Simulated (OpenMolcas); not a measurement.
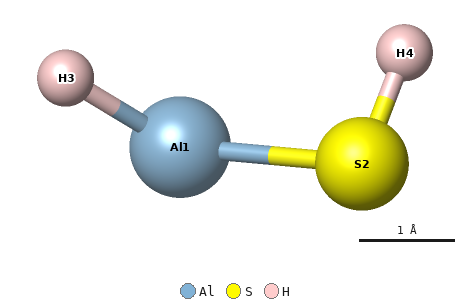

Figure 1. The input geometry (ball-and-stick view, seen on its broad side; atoms are numbered from 1 in the order of the input). Sticks mark near contacts. Bond lengths as drawn: Al–H 1.57 Å, Al–S 2.22 Å and H–S 1.33 Å.

Run report: AlH2S, single-point calculation

The run: single-point calculation of AlH2S, multiplicity 4. Method and program: HF/STO-3G, UHF (OpenMolcas 26.06).

The geometry is that of the parent species in another charge or spin state. The geometry comes from this level: GFN2-xTB.

## Input file
```
&GATEWAY
  BasLib = $CurrDir
  Coord = mol.xyz
  Basis = STO-3G
  Group = NoSym

&SEWARD

&SCF
  UHF
  Spin = 4
  Scramble = 0.25
  PrOrbitals = 1 1
```

## File mol.xyz
```
4

Al     0.020450    -1.017690    -0.287090
S      0.929090     0.997900    -0.109060
H     -0.780810    -1.587390     0.940650
H     -0.168730     1.607180    -0.544510
```

Machine: 1 thread of Intel Xeon (Sapphire Rapids), 16 GiB of memory available, shared host.

Launch command:
```bash
export MOLCAS_MEM=1860
pymolcas step1.input > step1.log
```

## Log
```
--- Start Module: gateway ---

                                              &GATEWAY

                       available to each process: 1.9 GB of memory, 1 thread

 Basis Set     1 Label: AL.STO-3G
 Basis set is read from library:.
 basistype.tbl is not found

 Basis Set     2 Label: S.STO-3G
 Basis set is read from library:.
 basistype.tbl is not found

 Basis Set     3 Label: H.STO-3G
 Basis set is read from library:.
 basistype.tbl is not found

++    Symmetry information:
      ---------------------

                    Character Table for C1

                             E
                    a        1  x, y, xy, Rz, z, xz, Ry, yz, Rx, I
--

++    Basis set information:
      ----------------------

      Basis set label: AL.STO-3G.........

      Electronic valence basis set:
      ------------------
      Associated Effective Charge  13.000000 au
      Associated Actual Charge     13.000000 au
      Nuclear Model: Point charge

      Shell  nPrim  nBasis  Cartesian Spherical Contaminant
         s       9       3        X
         p       6       2        X

      Basis set label: S.STO-3G.........

      Electronic valence basis set:
      ------------------
      Associated Effective Charge  16.000000 au
      Associated Actual Charge     16.000000 au
      Nuclear Model: Point charge

      Shell  nPrim  nBasis  Cartesian Spherical Contaminant
         s       9       3        X
         p       6       2        X

      Basis set label: H.STO-3G.........

      Electronic valence basis set:
      ------------------
      Associated Effective Charge   1.000000 au
      Associated Actual Charge      1.000000 au
      Nuclear Model: Point charge

      Shell  nPrim  nBasis  Cartesian Spherical Contaminant
         s       3       1        X
--

++    Molecular structure info:
      -------------------------

                    ************************************************
                    **** Cartesian Coordinates / bohr, angstrom ****
                    ************************************************

     Center  Label                x              y              z                     x              y              z
        1      AL1              0.038645      -1.923155      -0.542521              0.020450      -1.017690      -0.287090
        2      S2               1.755726       1.885758      -0.206094              0.929090       0.997900      -0.109060
        3      H3              -1.475517      -2.999732       1.777571             -0.780810      -1.587390       0.940650
        4      H4              -0.318853       3.037130      -1.028975             -0.168730       1.607180      -0.544510

                    ***************************************
                    *    InterNuclear Distances / bohr    *
                    ***************************************

               1 AL1           2 S2            3 H3            4 H4
    1 AL1      0.000000
    2 S2       4.191583        0.000000
    3 H3       2.972294        6.184163        0.000000
    4 H4       4.996886        2.511308        6.757091        0.000000

                    *******************************************
                    *    InterNuclear Distances / angstrom    *
                    *******************************************

               1 AL1           2 S2            3 H3            4 H4
    1 AL1      0.000000
    2 S2       2.218090        0.000000
    3 H3       1.572870        3.272518        0.000000
    4 H4       2.644238        1.328927        3.575698        0.000000
--

            Nuclear Potential Energy             65.70502897 au

--- Stop Module: gateway /rc=_RC_ALL_IS_WELL_ ---

--- Start Module: seward ---

                                              &SEWARD

                       available to each process: 1.9 GB of memory, 1 thread

               SEWARD will generate:
                  Multipole Moment integrals up to order  2
                  Kinetic Energy integrals
                  Nuclear Attraction integrals (point charge)
                  One-Electron Hamiltonian integrals
                  Velocity integrals
                  Orbital angular momentum around (  0.9081   0.1384  -0.3358 )
                  Velocity quadrupole around (  0.9081   0.1384  -0.3358 )
                  Two-Electron Repulsion integrals

                   Integrals are discarded if absolute value <: 1.00E-14
                   Integral cutoff threshold is set to       <: 1.00E-16

            Nuclear Potential Energy             65.70502897 au

      Basis set specifications :
      Symmetry species         a
      Basis functions           20

--- Stop Module: seward /rc=_RC_ALL_IS_WELL_ ---

--- Start Module: scf ---

                                                &SCF

                       available to each process: 1.9 GB of memory, 1 thread

++    Input section:
      --------------

      Header of the integral files:

      Cartesian coordinates in angstrom:
      -----------------------------------------------------
      No.  Label        X            Y            Z
      -----------------------------------------------------
       1   AL1        0.02045000  -1.01769000  -0.28709000
       2   S2         0.92909000   0.99790000  -0.10906000
       3   H3        -0.78081000  -1.58739000   0.94065000
       4   H4        -0.16873000   1.60718000  -0.54451000
      -----------------------------------------------------
      Nuclear repulsion energy =   65.70502897
--

++    Orbital specifications:
      -----------------------

      Symmetry species               1
                                     a
      Frozen orbitals                0
      Start temperature = 0.500
      End temperature   = 0.010
      Temperature Factor= 0.460
      Deleted orbitals               0
      Total number of orbitals      20
      Number of basis functions     20
--

      Molecular charge                           0.000

++    Optimization specifications:
      ----------------------------

      SCF Algorithm: Conventional USCF
      D(i)-D(i-1) density differences are used
      Number of density matrices in core                 5
      Maximum number of NDDO SCF iterations            400
      Maximum number of HF SCF iterations              400
      Threshold for SCF energy change             1.00E-09
      Threshold for density matrix                1.00E-04
      Threshold for Fock matrix                   1.50E-04
      Threshold for linear dependence             1.00E-09
      Threshold at which DIIS is turned on        1.50E-01
      Maximum depth in the DIIS procedure                5
      Maximum depth in the BFGS Hessian update          30
      Threshold at which QNR/C2DIIS is turned on  7.50E-02
      Threshold for Norm(delta) (QNR/C2DIIS)      1.00E-03
      All orbitals punched on: UHFORB
--

      Input vectors read from INPORB
      Orbital file label: *Guess orbitals
      Start orbitals are scrambled in order to introduce symmetry breaking

++ Convergence information
                               UHF SCF        iterations: Energy and convergence statistics

Iter     Tot. SCF        One-elec.       Two-elec.     Energy      Max Dij or  Max Fij      DNorm      TNorm      AccCon     Time
         Energy          Energy          Energy        Change      Delta Norm                                                in Sec.
   1  -630.236379969 -1013.161585039   317.220176101   0.00E+00    1.40E-01*   8.24E+00*    9.14E+00   9.33E+01   None         0.
   2  -631.311113375 -1013.466555145   316.450412801  -1.07E+00*   3.42E-01*   4.65E-01*    3.68E+00   9.33E+01   EDIIS        0.
   3  -632.557310816 -1015.833130999   317.570791214  -1.25E+00*   1.19E-01*   4.74E-02*    3.79E+00   9.35E+01   EDIIS        0.
   4  -632.926005000 -1014.972911176   316.341877207  -3.69E-01*   1.06E-01*   3.70E-02*    1.93E+00   9.33E+01   EDIIS        0.
   5  -633.072125833 -1014.965481115   316.188326313  -1.46E-01*   1.12E-01*   4.39E-02*    1.09E+00   9.33E+01   EDIIS        0.
   6  -633.091640412 -1014.913399345   316.116729964  -1.95E-02*   9.58E-02*   1.79E-02*    3.58E-01   9.33E+01   EDIIS        0.
   7  -633.095089341 -1014.888723977   316.088605667  -3.45E-03*   7.67E-02*   1.33E-02*    2.11E-01   9.33E+01   EDIIS        0.

       Fermi aufbau procedure completed!
      nOcc(alpha)=   17
      nOcc(beta) =   14

   8  -633.096925780 -1014.866817942   316.064863194  -1.84E-03*   5.06E-02*   4.71E-02*    1.45E-01   9.33E+01   c2DIIS       0.
   9  -633.100381195 -1014.842018199   316.036608035  -3.46E-03*   4.95E-02*   1.08E-02*    1.35E-01   9.33E+01   QNRc2DIIS    0.
  10  -633.100963513 -1014.811334555   316.005342073  -5.82E-04*   1.96E-01*   9.22E-03*    7.95E-02   9.33E+01   QNRc2DIIS    0.
  11  -633.102192792 -1014.756142670   315.948920909  -1.23E-03*   1.07E-01*   5.29E-03*    3.01E-01   9.33E+01   QNRc2DIIS    0.
  12  -633.102628068 -1014.745256910   315.937599873  -4.35E-04*   1.93E-01*   5.62E-03*    1.60E-01   9.33E+01   QNRc2DIIS    0.
  13  -633.103250272 -1014.768991285   315.960712044  -6.22E-04*   4.36E-03*   5.38E-04*    2.94E-01   9.33E+01   QNRc2DIIS    0.
  14  -633.103255030 -1014.768789861   315.960505862  -4.76E-06*   7.35E-03*   4.40E-04*    8.48E-03   9.33E+01   QNRc2DIIS    0.
  15  -633.103258386 -1014.769042115   315.960754760  -3.36E-06*   9.67E-04    1.97E-04*    1.54E-02   9.33E+01   QNRc2DIIS    0.
  16  -633.103258588 -1014.769110752   315.960823196  -2.02E-07*   1.14E-03*   1.29E-04     1.83E-03   9.33E+01   QNRc2DIIS    0.
  17  -633.103258721 -1014.769172436   315.960884747  -1.33E-07*   8.05E-05    9.48E-06     1.97E-03   9.33E+01   QNRc2DIIS    0.
  18  -633.103258722 -1014.769160320   315.960872630  -1.23E-09*   6.18E-05    4.67E-06     1.79E-04   9.33E+01   QNRc2DIIS    0.
  19  -633.103258722 -1014.769145674   315.960857983  -2.52E-10    5.23E-06    1.58E-06     1.41E-04   9.33E+01   QNRc2DIIS    0.

       Convergence after  19 Iterations
--

 *****************************************************************************************************************************
 *                                             SCF/KS-DFT Program, Final results                                             *
 *                                                       Final Results                                                       *
 *****************************************************************************************************************************

::    Total SCF energy                               -633.1032587221
      One-electron energy                           -1014.7691456737
      Two-electron energy                             315.9608579830
      Nuclear repulsion energy                         65.7050289687
      Kinetic energy (interpolated)                   626.0932505802
      Virial theorem                                    1.0111964282
      Total spin, S(S+1)                                3.7523984944
      Total spin, S                                     1.5005995337
      Max non-diagonal density matrix element           0.0000027546
      Max non-diagonal Fock matrix element              0.0000006698

      All orbitals with orbital energies smaller than  E(LUMO)+0.5 are printed

++    Molecular orbitals:
      -------------------

      Title: UHF orbitals (alpha)

      Molecular orbitals for symmetry species 1: a

          Orbital            1         2         3         4         5         6         7         8         9        10
          Energy          -90.8633  -57.5338   -8.7644   -6.4129   -6.3911   -6.3889   -4.5196   -2.7646   -2.7409   -2.7310
          Occ. No.          1.0000    1.0000    1.0000    1.0000    1.0000    1.0000    1.0000    1.0000    1.0000    1.0000

          Orbital           11        12        13        14        15        16        17        18        19        20
          Energy           -0.9931   -0.5434   -0.4685   -0.4478   -0.3265   -0.1245    0.0093    0.4170    0.5275    0.7142
          Occ. No.          1.0000    1.0000    1.0000    1.0000    1.0000    1.0000    1.0000    0.0000    0.0000    0.0000

--

      All orbitals with orbital energies smaller than  E(LUMO)+0.5 are printed

++    Molecular orbitals:
      -------------------

      Title: UHF orbitals (beta)

      Molecular orbitals for symmetry species 1: a

          Orbital            1         2         3         4         5         6         7         8         9        10
          Energy          -90.8528  -57.5110   -8.7489   -6.3835   -6.3797   -6.3603   -4.4763   -2.7156   -2.7040   -2.6853
          Occ. No.          1.0000    1.0000    1.0000    1.0000    1.0000    1.0000    1.0000    1.0000    1.0000    1.0000

          Orbital           11        12        13        14        15        16        17        18        19
          Energy           -0.8806   -0.5027   -0.3873   -0.2543    0.1149    0.3762    0.4385    0.5423    0.6145
          Occ. No.          1.0000    1.0000    1.0000    1.0000    0.0000    0.0000    0.0000    0.0000    0.0000

--

++    Molecular charges:
      ------------------

      Mulliken charges per centre and basis function type
      ---------------------------------------------------

                            AL1                     S2                      H3                      H4
                     alpha        beta       alpha        beta       alpha        beta       alpha        beta
      1s           2.8585      2.3143      2.9677      2.9373      0.7176      0.6152      0.4822      0.5138
      2px          1.7540      1.0537      1.6938      1.5450      0.0000      0.0000      0.0000      0.0000
      2pz          1.4732      1.0814      1.9501      1.0887      0.0000      0.0000      0.0000      0.0000
      2py          1.2799      1.0774      1.8232      1.7731      0.0000      0.0000      0.0000      0.0000
      Total        7.3655      5.5268      8.4347      7.3442      0.7176      0.6152      0.4822      0.5138
      Total             12.8924                 15.7789                  1.3328                  0.9959

      Charge            0.1076                  0.2211                 -0.3328                  0.0041

      Total electronic charge=   31.000000

      Total            charge=   -0.000000
--

++    Molecular orbitals:
      -------------------

      Title: Natural orbitals

      Molecular orbitals for symmetry species 1: a

          Orbital            1         2         3         4         5         6         7         8         9        10
          Energy          -90.8580  -57.5223   -8.7555   -6.3861   -6.3857   -6.3841   -4.4876   -2.7243   -2.7008   -2.5088
          Occ. No.          2.0000    2.0000    2.0000    2.0000    2.0000    2.0000    2.0000    2.0000    2.0000    2.0000

          Orbital           11        12        13        14        15        16        17        18        19        20
          Energy           -0.4039   -0.7278   -0.3938   -0.8925   -0.1642    0.1166    0.2684    0.4527    0.6961    0.6175
          Occ. No.          2.0000    1.9999    1.9998    1.9991    1.0000    1.0000    1.0000    0.0009    0.0002    0.0001

--

++    Molecular properties:
      ---------------------

      Charge (e):
                      =   -0.0000
      Dipole Moment (debye):
      Origin of the operator (angstrom)=    0.4806    0.0733   -0.1777
                   X=  1.4677E+00               Y=  3.8889E+00               Z= -1.5478E+00           Total=  4.4355E+00
      Quadrupole Moment (debye*angstrom):
      Origin of the operator (angstrom)=    0.4806    0.0733   -0.1777
                  XX= -2.3860E+01              XY= -3.5295E+00              XZ=  1.3919E+00              YY= -2.4123E+01
                  YZ=  2.2198E+00              ZZ= -2.1970E+01
      In traceless form (debye*angstrom)
                  XX= -8.1393E-01              XY= -5.2942E+00              XZ=  2.0879E+00              YY= -1.2075E+00
                  YZ=  3.3297E+00              ZZ=  2.0215E+00
--

--- Stop Module: scf /rc=_RC_ALL_IS_WELL_ ---

.##################.
.# Happy landing! #.
.##################.

    Timing: Wall=1.82 User=1.39 System=0.39
```

## Summary

| quantity | value |
| --- | --- |
| outcome | converged |
| total energy | −633.103259 hartree |
| basis functions | 20 |
| ⟨S²⟩ | 3.752 |
| dipole moment | 4.44 debye |
| wall time | 2 s |
| peak memory | 0.37 GiB |
